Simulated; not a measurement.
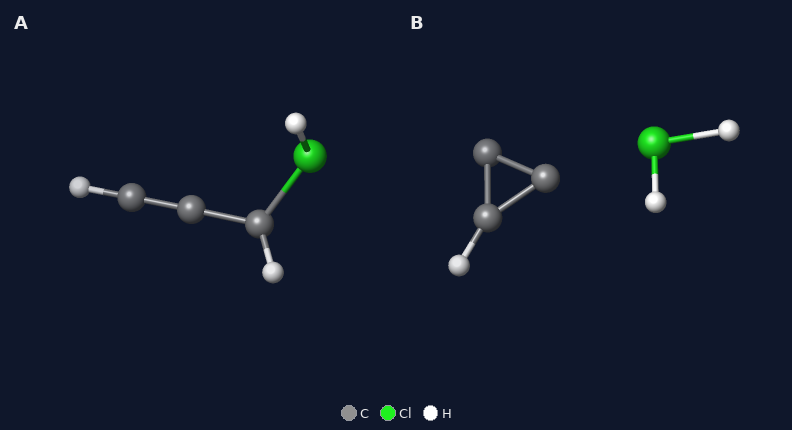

2 stationary structures of one formula. Geometries: PBE-D4/def2-SVP. Electronic energies: PBE-D4/def2-SVP, without zero-point energy. No frequency run is at hand to confirm each as a minimum. Each is one conformer, not always the lowest.

Question: Which structure is the most stable?

Answer: A is lowest (C1); B lies 312.0 kJ/mol above it (Cs).

Of two timed runs behind this (inputs of 7 atoms), the shorter took 16 s of wall time and the longer 29 s, on 2 threads of Arm Neoverse V2. The hosts were shared, so the times are rough. The program was a development build.
